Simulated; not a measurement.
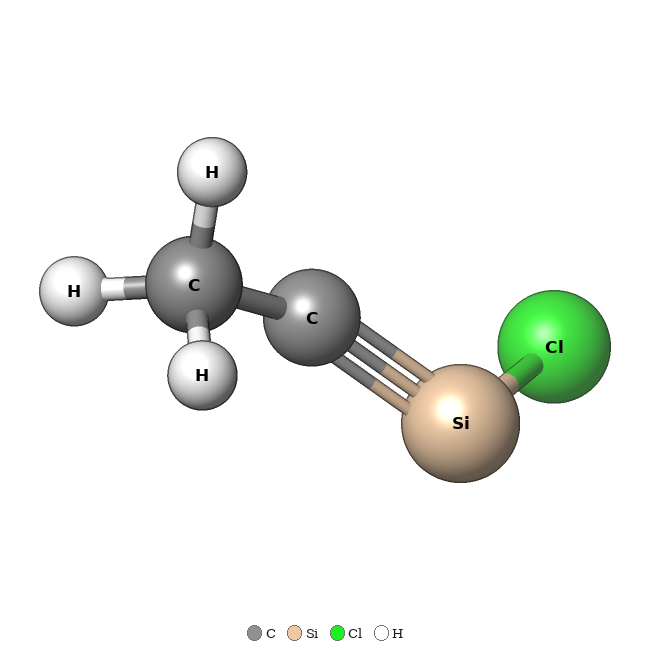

The geometry was computed by an optimisation with PBE0-D4/def2-TZVP. No frequency run is at hand to confirm it as a minimum. Level of theory: RKS PBE0-D4/def2-TZVPP.

Predict the main results.

The species is C₂H₃ClSi (`CC#[Si]Cl`).
- HOMO energy (Kohn–Sham orbital): −6.39 eV
- LUMO energy (Kohn–Sham orbital): −3.39 eV
- HOMO–LUMO gap: 3.00 eV
- dispersion correction: −12.6 kJ/mol

The PBE0-D4/def2-TZVPP run behind this (7 atoms in its input) took 2.5 s of wall time on 2 threads of Arm Neoverse V2. The host was shared, so the time is rough. The program was a development build.
